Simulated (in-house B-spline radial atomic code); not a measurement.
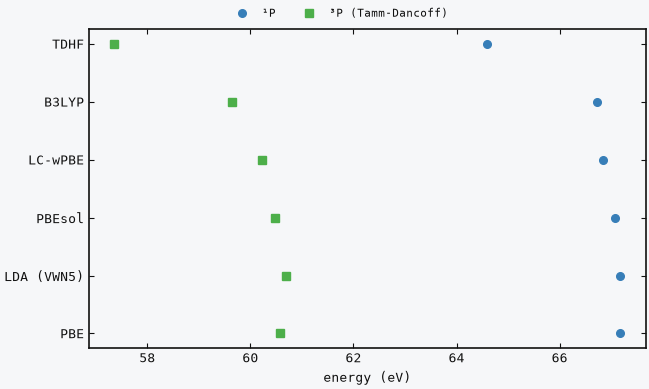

Md²¹⁺ (Z = 101), configuration [Xe] 4f14 5d10 6s2. All runs are linear response, scalar-relativistic (spin-free X2C), without spin-orbit coupling, computed with an in-house B-spline radial code. The plot shows the lowest ¹P (full response) and ³P (Tamm-Dancoff) excitations, 6s→6p, by B3LYP, LC-wPBE, LDA (VWN5), PBE, PBEsol and TDHF.

**How do the methods compare?**

The ¹P energy runs from 64.6 eV (TDHF) to 67.2 eV (PBE), the ³P energy from 57.4 eV (TDHF) to 60.7 eV (LDA (VWN5)). The gap between the two (full singlet less Tamm-Dancoff triplet) is smallest for LDA (VWN5) (6.47 eV) and largest for TDHF (7.24 eV).

Cost: 6 timed runs behind this took 1.3 to 2.2 s of wall time each (median 1.6 s), on one thread of AMD EPYC 9R45 (Zen 5). The hosts were shared with other jobs, which can slow a run.
